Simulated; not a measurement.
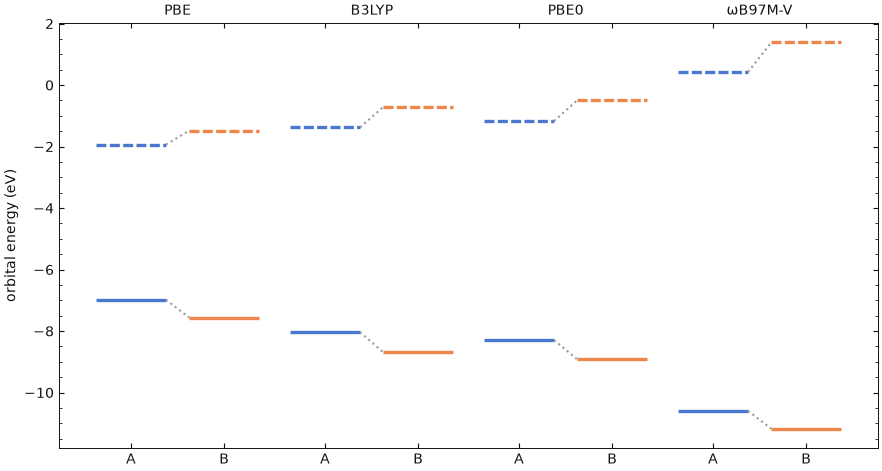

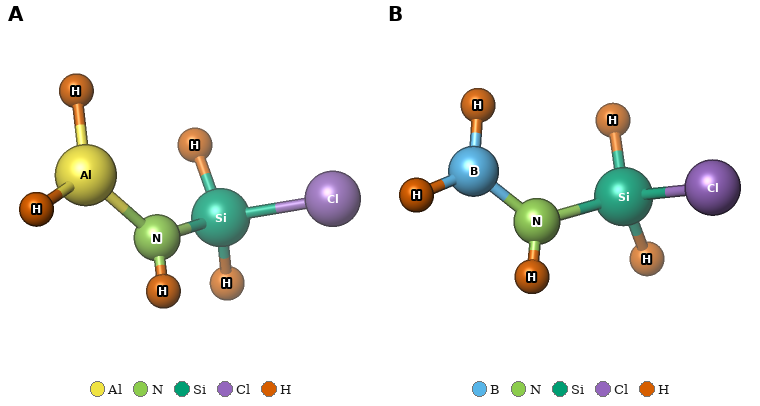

One change: A, AlSiNH₅Cl (SMILES [AlH2][NH][SiH2]Cl), becomes B, BSiNH₅Cl (SMILES BN[SiH2]Cl). AlH₂ on N is replaced by BH₂. HOMO (solid) and LUMO (dashed) computed in def2-TZVPP at PBE0-D4/def2-TZVP geometries, both minima by their frequencies, gas phase. Empty levels above zero depend strongly on the basis.

### What does the change do to HOMO and LUMO?

PBE: the HOMO falls by 0.58 eV, the LUMO rises by 0.46 eV, and the separation goes from 5.05 to 6.08 eV. B3LYP: the HOMO falls by 0.66 eV, the LUMO rises by 0.66 eV, and the separation goes from 6.66 to 7.98 eV. PBE0: the HOMO falls by 0.63 eV, the LUMO rises by 0.68 eV, and the separation goes from 7.13 to 8.43 eV. ωB97M-V: the HOMO falls by 0.58 eV, the LUMO rises by 0.96 eV, and the separation goes from 11.02 to 12.57 eV.

### Do the functionals agree on the effect?

They agree on the direction for both levels; the HOMO shift lies between −0.66 and −0.58 eV and the LUMO shift between 0.46 and 0.96 eV, while the separations themselves differ by up to 6.5 eV between functionals.

Known limits of this run: one conformer of each flexible molecule.
